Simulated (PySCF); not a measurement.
Mo(CH)Cl3 (CHCl3Mo).

Level of theory: CAM-B3LYP/def2-TZVP (PySCF), at a geometry from GFN2-xTB. Core potentials replace the inner electrons of Mo; spin–orbit coupling isn't included. This is a single-reference result, which may miss multireference character in this system. No frequency check shows the geometry to be a minimum. GFN2-xTB bond lengths at metals and heavier atoms can be off by up to 0.1 Å and shapes distorted, which carries into these values.

Geometry (Å), atoms numbered from 1:

```
Mo1      0.0001    0.0005   -0.1993
C2       0.0047   -0.0004   -2.0215
H3       0.0048    0.0006   -3.0939
Cl4      0.5569    2.0153    0.4632
Cl5      1.4661   -1.4911    0.4637
Cl6     -2.0252   -0.5253    0.4609
```

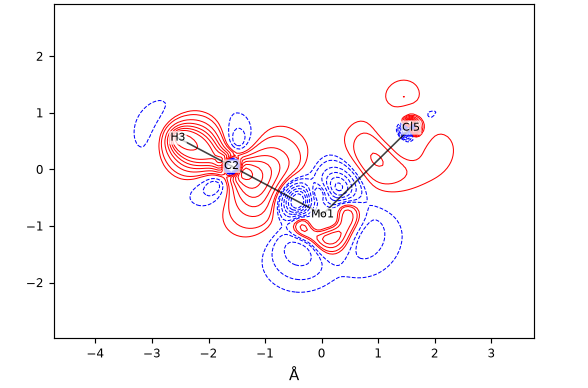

Deformation density (molecule less spherical, spin-averaged free atoms) in the plane of Mo1, C2, H3 and Cl5; contours at ±0.05 to ±0.8 e/Å³; solid red lines: gain, dashed blue lines: loss.

**How much density has each bond in this plane gained at its critical point, relative to the free atoms?**

C2–H3: +0.81 e/Å³ at the bond critical point (bond length 1.07 Å, Mayer order 0.9). Mo1–C2: +0.26 e/Å³ at the bond critical point (bond length 1.82 Å, Mayer order 2.7). Mo1–Cl5: +0.10 e/Å³ at the bond critical point (bond length 2.19 Å, Mayer order 1.2). In all, 1.6 electrons gather in the regions of gain relative to the promolecule. A small or negative value marks a very polar bond, one between electron-rich atoms, whose free-atom densities already overlap strongly, a long bond to a heavier atom, or a closed-shell contact such as a hydrogen bond.

**Where do the Hirshfeld charges lie?**

The highest Hirshfeld charge is on Mo1 (+0.57 e), the lowest on C2 (−0.21 e).

The PySCF run behind this (6 atoms in its input) took 40 s of wall time on one thread of Arm Neoverse V1. The host was shared, so the time is rough.
